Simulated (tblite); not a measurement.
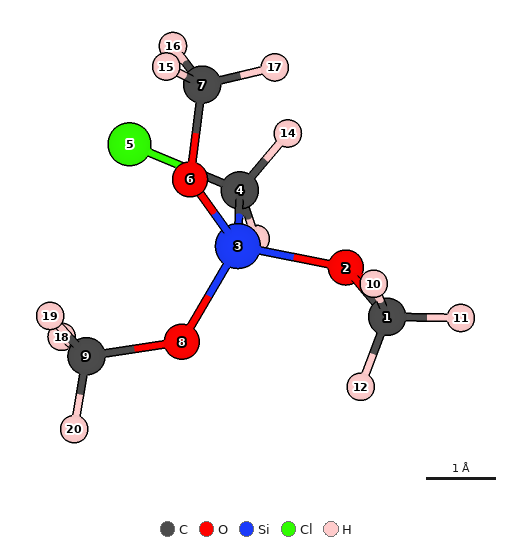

*The structure (ball-and-stick view, seen at a tilt; atoms are numbered from 1 in the order of the input).*

# Frequency calculation of C4H11ClO3Si

System: C4H11ClO3Si (chloromethyltrimethoxysilane).
Method: GFN2-xTB harmonic vibrations, gas phase (tblite 0.8.0).

## The input
```
{"job": {"kind": "ir", "xc": "GFN2-xTB", "basis": "xTB"}, "charge": 0, "multiplicity": 1}
C     -2.197226    -0.866797    -1.520858
O     -1.323552    -1.112035    -0.446800
Si     0.011281    -0.292675    -0.038255
C      0.700351    -1.392493     1.366200
Cl     2.064872    -0.572327     2.169476
O     -0.217093     1.239177     0.461235
C     -0.789824     1.708412     1.656962
O      0.970487    -0.191642    -1.334646
C      2.210696     0.462785    -1.462191
H     -2.647305     0.123624    -1.432354
H     -2.976133    -1.628372    -1.489109
H     -1.660407    -0.926950    -2.467519
H      1.086623    -2.342662     1.007592
H     -0.033474    -1.594072     2.142256
H     -0.900348     2.788884     1.565236
H     -0.136925     1.480201     2.501421
H     -1.767223     1.253557     1.828635
H      2.957847    -0.004501    -0.819093
H      2.118337     1.514260    -1.190320
H      2.518720     0.374984    -2.503939
```

The first line tells a small driver script what to run in tblite; the rest is the geometry in Å.

Run on 1 CPU thread, shared host.

Command:
```bash
OMP_NUM_THREADS=1 python <driver script> task.json out
```

## What the program printed
```
mode    cm-1     km/mol
  1      39.2      3.21
  2      47.1      0.52
  3      67.2      5.96
  4      73.4      4.96
  5      79.7      0.15
  6      83.6      0.68
  7      97.4      1.27
  8     104.0      0.63
  9     125.4      0.47
 10     138.0      9.36
 11     191.7      4.52
 12     213.3      3.97
 13     239.0     11.73
 14     294.0     33.71
 15     351.5     23.55
 16     399.4     83.35
 17     623.9      6.95
 18     700.2     31.30
 19     713.7      7.84
 20     783.0    136.48
 21     814.3    184.66
 22     836.1    152.79
 23    1094.1      2.34
 24    1122.5     84.60
 25    1124.6     81.87
 26    1125.9     52.89
 27    1128.1    137.38
 28    1131.9     90.37
 29    1135.8     35.92
 30    1148.6     83.06
 31    1150.3    124.27
 32    1156.2     91.10
 33    1199.3      3.99
 34    1402.5      0.63
 35    1405.8      2.95
 36    1409.1      4.79
 37    1436.8     13.73
 38    1468.9      3.88
 39    1469.7      5.75
 40    1473.7      4.23
 41    1478.1      7.61
 42    1479.7      3.22
 43    1482.3      2.52
 44    2960.0     14.82
 45    2961.0     46.52
 46    2970.0     25.22
 47    2971.2     32.91
 48    2983.3     29.35
 49    2985.9     23.14
 50    2991.6     24.98
 51    2993.8     26.23
 52    2994.8     20.43
 53    3011.1      7.40
 54    3015.9      3.34
ZPE 400.017  H(298)-E 439.467  G(298)-E 294.223 kJ/mol  S 487.15 J/(mol K)
```

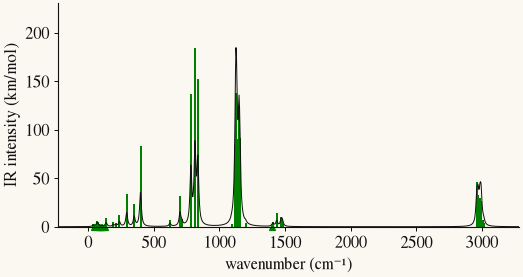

*Harmonic infrared spectrum, unscaled: sticks (degenerate modes added up, dark ones marked on the axis) with a Lorentzian envelope of 16 cm⁻¹ full width, scaled to the tallest stick.*

54 modes from 39 to 3016 cm⁻¹, none imaginary. The strongest line is at 814 cm⁻¹ (185 km/mol).

## Results in brief

| quantity | value |
| --- | --- |
| outcome | converged |
| total energy | −891.6000 eV |
| zero-point energy | 95.6060 kcal/mol |
| wall time | 0.87 s |
| peak memory | 0.2 GiB |

Hardware used: one thread of Intel Xeon 6975P-C. The machine was shared with other jobs.
